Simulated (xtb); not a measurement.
Geometry relaxation of CH4AlO2 (part 1 of 5)

- system: CH4AlO2, multiplicity 2, SMILES C[O][Al][OH]
- method: GFN2-xTB (xtb 6.7.1 later snapshot)

The geometry comes from this level: PBE0-D4/def2-TZVP.

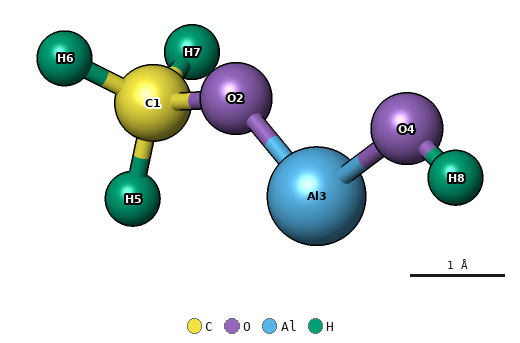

**Figure 1.** The input geometry (ball-and-stick view, seen at a tilt; atoms are numbered from 1 in the order of the input). Sticks mark near contacts.

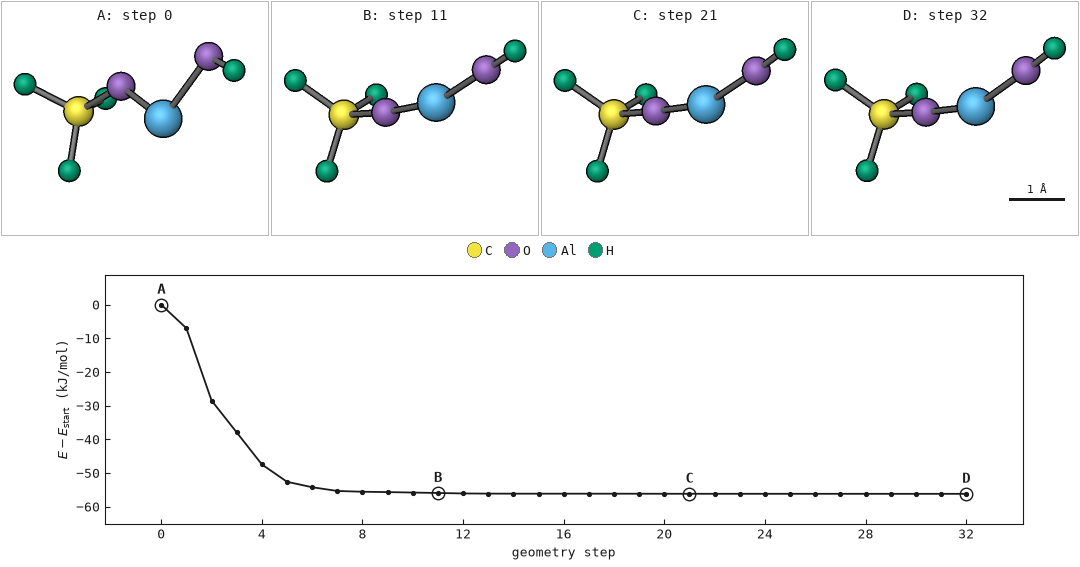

**Figure 2.** Frames of the relaxation (ball-and-stick view, seen at a tilt) above the curves, on which the letters mark them (steps are counted from 0).

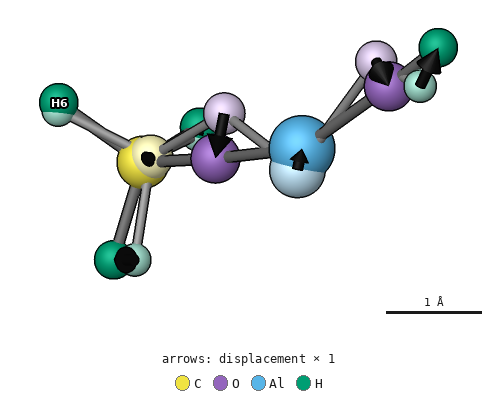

**Figure 3.** Start (faint) and end (solid) with the displacements as black arrows, at true length (ball-and-stick view, seen at a tilt). The two geometries are laid on each other by the best rigid fit. After 32 geometry steps the energy has fallen by 56.2 kJ/mol. The largest moves after the best rigid fit, 0.48 Å, are those of O2 and H8. Largest moves by element: O 0.48 Å, H 0.48 Å, Al 0.23 Å, C 0.15 Å. Among the contacts that change: Al3–O4 1.701 → 1.658 Å, O2–Al3 1.683 → 1.666 Å, C1–O2 1.394 → 1.405 Å, O4–H8 0.956 → 0.950 Å. Among the angles that change: Al3–O4–H8 121.5° → 177.8°, O2–Al3–O4 116.5° → 160.1°, C1–O2–Al3 139.7° → 177.9°. (Atoms are counted from 1 in the order of the input.)

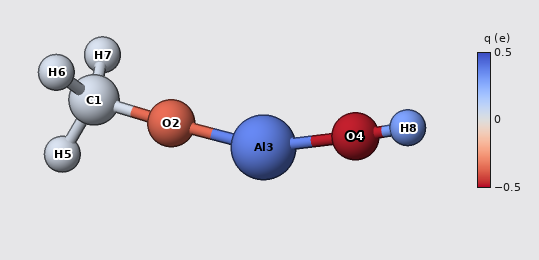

**Figure 4.** Mulliken charges, as the colour of each atom (ball-and-stick view, seen at a tilt; atoms are numbered from 1 in the order of the input). By element: C +0.04, O −0.48 to −0.35, Al +0.37 and H +0.04 to +0.30 e.

The input and output of the run follow.

Input file (geom.xyz):
```
8

C      0.29270     1.36590    -0.66990
O     -0.03580     0.28250     0.14430
Al    -0.06260    -1.39960     0.09300
O     -0.60190    -2.19190     1.49790
H      0.66120     1.05830    -1.65590
H     -0.58540     2.00240    -0.82080
H      1.07000     1.97150    -0.19250
H     -0.64630    -3.14600     1.54820
```

Run as:
```bash
xtb geom.xyz -o vtight --gfn 2 --uhf 1 --parallel 1 > out.txt 2> xtb.err
```

The program's output:
```
* xtb version 6.7.1
   ID    Z sym.   atoms
    1    6 C      1
    2    8 O      2, 4
    3   13 Al     3
    4    1 H      5-8

           -------------------------------------------------
          |                Calculation Setup                |
           -------------------------------------------------

          program call               : xtb geom.xyz -o vtight --gfn 2 --uhf 1 --parallel 1
          coordinate file            : geom.xyz
          omp threads                :                     1

           -------------------------------------------------
          |                 G F N 2 - x T B                 |
           -------------------------------------------------

      * Hamiltonian:
        H0-scaling (s, p, d)           1.850000    2.230000    2.230000
        zeta-weighting                 0.500000
      * Dispersion:
        s8                             2.700000
        a1                             0.520000
        a2                             5.000000
        s9                             5.000000
      * Repulsion:
        kExp                           1.500000    1.000000
        rExp                           1.000000
      * Coulomb:
        alpha                          2.000000
        third order                    shell-resolved
        anisotropic                    true
        a3                             3.000000
        a5                             4.000000
        cn-shift                       1.200000
        cn-exp                         4.000000
        max-rad                        5.000000

          ...................................................
          :                      SETUP                      :
          :.................................................:
          :  # basis functions                  26          :
          :  # atomic orbitals                  25          :
          :  # shells                           13          :
          :  # electrons                        23          :
          :  max. iterations                   250          :
          :  Hamiltonian                  GFN2-xTB          :
          :  restarted?                      false          :
          :  GBSA solvation                  false          :
          :  PC potential                    false          :
          :  electronic temp.          300.0000000     K    :
          :  accuracy                    1.0000000          :
          :  -> integral cutoff          0.2500000E+02      :
          :  -> integral neglect         0.1000000E-07      :
          :  -> SCF convergence          0.1000000E-05 Eh   :
          :  -> wf. convergence          0.1000000E-03 e    :
          :  Broyden damping             0.4000000          :
          :  net charge                          0          :
          :  unpaired electrons                  1          :
          ...................................................

 iter      E             dE          RMSdq      gap      omega  full diag
   1    -13.5018342 -0.135018E+02  0.835E+00    2.72       0.0  T
   2    -13.5257981 -0.239639E-01  0.418E+00    3.35       1.0  T
   3    -13.5288754 -0.307729E-02  0.144E+00    3.94       1.0  T
   4    -13.5308073 -0.193193E-02  0.481E-01    4.08       1.0  T
   5    -13.5308828 -0.754490E-04  0.191E-01    4.04       1.0  T
   6    -13.5308924 -0.960644E-05  0.105E-01    4.02       1.0  T
   7    -13.5308942 -0.182147E-05  0.812E-02    4.03       1.0  T
   8    -13.5308957 -0.148617E-05  0.117E-02    4.02       3.0  T
   9    -13.5308960 -0.256348E-06  0.437E-03    4.02       8.1  T
  10    -13.5308960 -0.102250E-07  0.758E-04    4.02      46.6  T
  11    -13.5308960 -0.153503E-08  0.410E-04    4.02      86.2  T

   *** convergence criteria satisfied after 11 iterations ***

         #    Occupation            Energy/Eh            Energy/eV
      -------------------------------------------------------------
         1        2.0000           -0.6723119             -18.2945
       ...           ...                  ...                  ...
         6        2.0000           -0.5219833             -14.2039
         7        2.0000           -0.5196957             -14.1416
         8        2.0000           -0.4669498             -12.7064
         9        2.0000           -0.4581688             -12.4674
        10        2.0000           -0.4231492             -11.5145
        11        2.0000           -0.4193532             -11.4112
        12        1.0000           -0.3210112              -8.7352 (HOMO)
        13                         -0.1731596              -4.7119 (LUMO)
        14                         -0.1428565              -3.8873
        15                         -0.0940671              -2.5597
        16                         -0.0240557              -0.6546
        17                         -0.0100262              -0.2728
       ...                                ...                  ...
        25                          0.7913621              21.5341
      -------------------------------------------------------------
                  HL-Gap            0.1478516 Eh            4.0232 eV
             Fermi-level           -0.3086338 Eh           -8.3984 eV

 SCC (total)                   0 d,  0 h,  0 min,  0.004 sec
 SCC setup                      ...        0 min,  0.000 sec (  1.721%)
 Dispersion                     ...        0 min,  0.000 sec (  0.803%)
 classical contributions        ...        0 min,  0.000 sec (  0.186%)
 integral evaluation            ...        0 min,  0.000 sec ( 12.981%)
 iterations                     ...        0 min,  0.002 sec ( 57.665%)
 molecular gradient             ...        0 min,  0.001 sec ( 22.830%)
 printout                       ...        0 min,  0.000 sec (  3.455%)

         :::::::::::::::::::::::::::::::::::::::::::::::::::::
         ::                     SUMMARY                     ::
         :::::::::::::::::::::::::::::::::::::::::::::::::::::
         :: total energy             -13.432128722542 Eh    ::
         :: gradient norm              0.035768172136 Eh/a0 ::
         :: HOMO-LUMO gap              4.023247138238 eV    ::
         ::.................................................::
         :: SCC energy               -13.530897424506 Eh    ::
         :: -> isotropic ES            0.066437706536 Eh    ::
         :: -> anisotropic ES          0.003303128034 Eh    ::
         :: -> anisotropic XC          0.000103111716 Eh    ::
         :: -> dispersion             -0.003128840176 Eh    ::
         :: repulsion energy           0.098768701964 Eh    ::
         :: add. restraining           0.000000000000 Eh    ::
         :: total charge               0.000000000000 e     ::
         :::::::::::::::::::::::::::::::::::::::::::::::::::::

      -----------------------------------------------------------
     |                   =====================                   |
     |                        A N C O P T                        |
     |                   =====================                   |
     |               Approximate Normal Coordinate               |
     |                Rational Function Optimizer                |
      -----------------------------------------------------------

          ...................................................
          :                      SETUP                      :
          :.................................................:
          :   optimization level         verytight          :
          :   max. optcycles                   200          :
          :   ANC micro-cycles                  20          :
          :   degrees of freedom                18          :
          :.................................................:
          :   RF solver                   davidson          :
          :   write xtbopt.log                true          :
          :   linear?                        false          :
          :   energy convergence         0.1000000E-06 Eh   :
          :   grad. convergence          0.2000000E-03 Eh/α :
          :   maximum RF displ.          1.0000000          :
          :   Hlow (freq-cutoff)         0.1000000E-01      :
          :   Hmax (freq-cutoff)         5.0000000          :
          :   S6 in model hess.         20.0000000          :
          ...................................................

generating ANC from exact Hessian ...
Using Lindh-Hessian (1995)
 Shifting diagonal of input Hessian by    3.5378745644538455E-003
 Lowest  eigenvalues of input Hessian
    0.000000    0.000000    0.000000    0.000000    0.000000    0.000000
    0.010000    0.023131    0.023440    0.045126    0.050267    0.098860
    0.114438    0.125252    0.180591    0.189123    0.234006    0.447105
 Highest eigenvalues
    0.927377    1.055202    1.110513    1.153923    1.504282    1.797670

........................................................................
.............................. CYCLE    1 ..............................
........................................................................

 iter      E             dE          RMSdq      gap      omega  full diag
   1    -13.5308960 -0.135309E+02  0.643E-05    4.02       0.0  T
   2    -13.5308960 -0.119513E-10  0.355E-05    4.02     996.2  T
   3    -13.5308960 -0.111555E-11  0.213E-05    4.02    1660.2  T
     SCC iter.                  ...        0 min,  0.001 sec
     gradient                   ...        0 min,  0.001 sec
 * total energy  :   -13.4321287 Eh     change       -0.3211476E-09 Eh
   gradient norm :     0.0357676 Eh/α   predicted     0.0000000E+00 (-100.00%)
   displ. norm   :     0.1621311 α      lambda       -0.2826438E-02
   maximum displ.:     0.1096162 α      in ANC's #5, #2, #10, ...

........................................................................
.............................. CYCLE    2 ..............................
........................................................................

 iter      E             dE          RMSdq      gap      omega  full diag
   1    -13.5345275 -0.135345E+02  0.528E-01    4.06       0.0  T
   2    -13.5345491 -0.216564E-04  0.373E-01    4.07       1.0  T
   3    -13.5345466  0.249839E-05  0.662E-02    4.07       1.0  T
   4    -13.5345513 -0.463414E-05  0.308E-02    4.07       1.1  T
   5    -13.5345518 -0.496814E-06  0.960E-03    4.07       3.7  T
   6    -13.5345518 -0.260790E-07  0.287E-03    4.07      12.3  T
   7    -13.5345518 -0.168415E-08  0.116E-03    4.07      30.4  T
   8    -13.5345518 -0.332198E-09  0.179E-04    4.07     197.9  T
   9    -13.5345518 -0.118199E-10  0.654E-05    4.07     540.5  T
     SCC iter.                  ...        0 min,  0.001 sec
     gradient                   ...        0 min,  0.001 sec
 * total energy  :   -13.4347877 Eh     change       -0.2658938E-02 Eh
   gradient norm :     0.0311933 Eh/α   predicted    -0.1450366E-02 ( -45.45%)
   displ. norm   :     0.6672677 α      lambda       -0.1119161E-01
   maximum displ.:     0.4619283 α      in ANC's #5, #2, #10, ...

........................................................................
.............................. CYCLE    3 ..............................
........................................................................

 iter      E             dE          RMSdq      gap      omega  full diag
   1    -13.5417575 -0.135418E+02  0.227E+00    4.32       0.0  T
   2    -13.5421338 -0.376270E-03  0.170E+00    4.35       1.0  T
   3    -13.5420728  0.609183E-04  0.317E-01    4.37       1.0  T
   4    -13.5421715 -0.987137E-04  0.902E-02    4.37       1.0  T
   5    -13.5421735 -0.199018E-05  0.268E-02    4.36       1.3  T
   6    -13.5421740 -0.452493E-06  0.703E-03    4.36       5.0  T
   7    -13.5421740 -0.566988E-08  0.336E-03    4.36      10.5  T
   8    -13.5421740 -0.258130E-08  0.284E-04    4.36     124.5  T
   9    -13.5421740 -0.356017E-10  0.998E-05    4.36     354.4  T
     SCC iter.                  ...        0 min,  0.001 sec
     gradient                   ...        0 min,  0.001 sec
 * total energy  :   -13.4429646 Eh     change       -0.8176963E-02 Eh
   gradient norm :     0.0386609 Eh/α   predicted    -0.8087324E-02 (  -1.10%)
   displ. norm   :     0.4251431 α      lambda       -0.4974470E-02
   maximum displ.:     0.3228279 α      in ANC's #5, #10, #2, ...

........................................................................
.............................. CYCLE    4 ..............................
........................................................................

 iter      E             dE          RMSdq      gap      omega  full diag
   1    -13.5445778 -0.135446E+02  0.154E+00    4.60       0.0  T
   2    -13.5447753 -0.197443E-03  0.122E+00    4.61       1.0  T
   3    -13.5447246  0.507038E-04  0.285E-01    4.60       1.0  T
   4    -13.5447920 -0.673931E-04  0.350E-02    4.61       1.0  T
   5    -13.5447932 -0.121553E-05  0.171E-02    4.61       2.1  T
   6    -13.5447933 -0.602550E-07  0.664E-03    4.61       5.3  T
   7    -13.5447933 -0.218832E-08  0.127E-03    4.61      27.8  T
   8    -13.5447933 -0.717776E-09  0.587E-04    4.61      60.2  T
   9    -13.5447933 -0.744436E-10  0.143E-04    4.61     247.2  T
     SCC iter.                  ...        0 min,  0.001 sec
     gradient                   ...        0 min,  0.001 sec
 * total energy  :   -13.4465759 Eh     change       -0.3611227E-02 Eh
   gradient norm :     0.0465623 Eh/α   predicted    -0.2936790E-02 ( -18.68%)
   displ. norm   :     0.3436549 α      lambda       -0.5418329E-02
   maximum displ.:     0.2454675 α      in ANC's #5, #13, #12, ...

........................................................................
.............................. CYCLE    5 ..............................
........................................................................
```

The xtb run behind this (8 atoms in its input) took 0.099 s of wall time on one thread of Arm Neoverse V1. The host was shared with other jobs.
